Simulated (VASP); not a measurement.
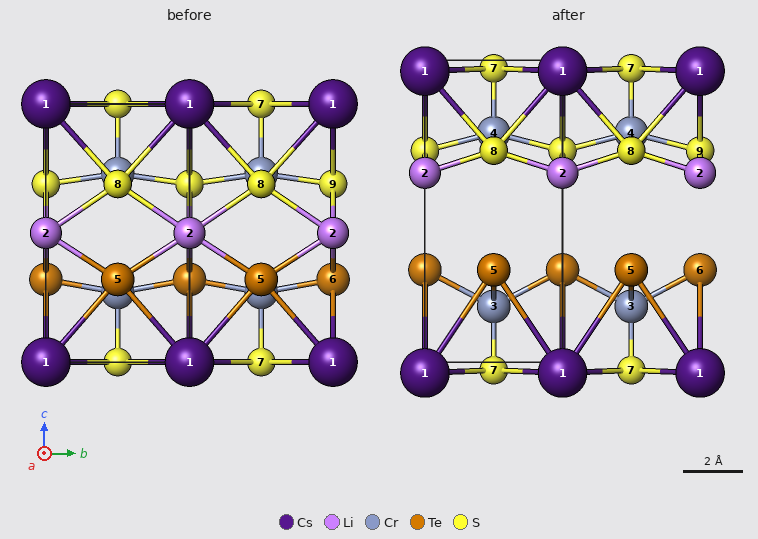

The structure of a crystal of CsLiCr2Te2S3 (a generated structure, set up in P4mm) before (left) and after (right) a relaxation, at one scale.

Style: ball-and-stick. Shown: the cell of the calculation, repeated 1 × 2 × 1 with one cell outlined, along the a axis.

The run lets cell and atoms move.

Level of theory: Kohn-Sham DFT of a periodic cell, PBE, VASP PAW PBE potentials, recommended (VASP 6.6.1).

The input:
```
PREC     = Normal         # precision mode
ENCUT    = 520            # plane-wave cutoff, eV
EDIFF    = 1E-4           # SCF threshold, eV
ISMEAR   = 0              # smearing method
SIGMA    = 0.15           # smearing width, eV
LREAL    = Auto         
LASPH    = True           # aspherical terms in the spheres
NELM     = 60             # most SCF steps
ALGO     = Fast           # electronic algorithm
ISIF     = 3              # what is computed and relaxed
LWAVE    = False          # write WAVECAR
LCHARG   = False          # write CHGCAR
ISPIN    = 2              # spin polarisation
MAGMOM   = 0 0 3 3 0 0 0 0 0 # initial moments
LORBIT   = 11             # projections on sites
LMAXMIX  = 4              # l up to which the mixer works
GGA      = PE             # functional
IBRION   = 2              # ionic algorithm
NSW      = 24             # ionic steps
EDIFFG   = -0.08          # ionic threshold
KPAR     = 2
```

Command:
```bash
cat potpaw_PBE.64/Cs_sv/POTCAR potpaw_PBE.64/Li_sv/POTCAR potpaw_PBE.64/Cr_pv/POTCAR potpaw_PBE.64/Te/POTCAR potpaw_PBE.64/S/POTCAR > POTCAR
mpirun -np 2 vasp_std > vasp.out
```

Summarise the run.

Answer. The relaxation stopped without meeting its thresholds, so the last structure isn't shown to be converged. The energy falls by 229 meV per atom in 23 geometry steps. The largest force component goes from 2.6 to 0.19 eV/Å. Pressure: 0.80 GPa at the start and 0.44 GPa at the end. Li2 moves most relative to the cell: 1.32 Å along +c. By element the largest moves are Li 1.32 Å, Cr 0.89 Å, Cs 0.37 Å, S 0.28 Å, Te 0.15 Å. Cell: a = b 4.950 → 4.744 Å (−4.2 %), c 8.900 → 10.407 Å (+16.9 %). Volume +7.4 %. Near-neighbour distances that change, for instance: Li2–Te5 2.948 → 4.102 Å, Cs1–Li2 4.450 → 3.507 Å, Te5–S8 3.293 → 4.114 Å, Li2–S8 2.998 → 2.493 Å. Bonds break: Li2–Te5 (2.95 → 4.10 Å), Li2–Te6 (2.95 → 4.10 Å). Among the angles between lasting bonds that change: Te5–Cr3–Te5 159.6° → 124.2°, Cr3–Te6–Cr3 159.6° → 124.2°, Te5–Cr3–S7 100.2° → 117.9°. The space group stays P4mm (No. 99). It ran on 2 threads of AMD EPYC 9R45 96-Core Processor (Zen 5) (shared host).

The PBE cell relaxation behind this (9 atoms in its input) lasted 6.9 min of wall time on 2 MPI ranks of AMD EPYC 9R45 (Zen 5). The machine was shared with other jobs.
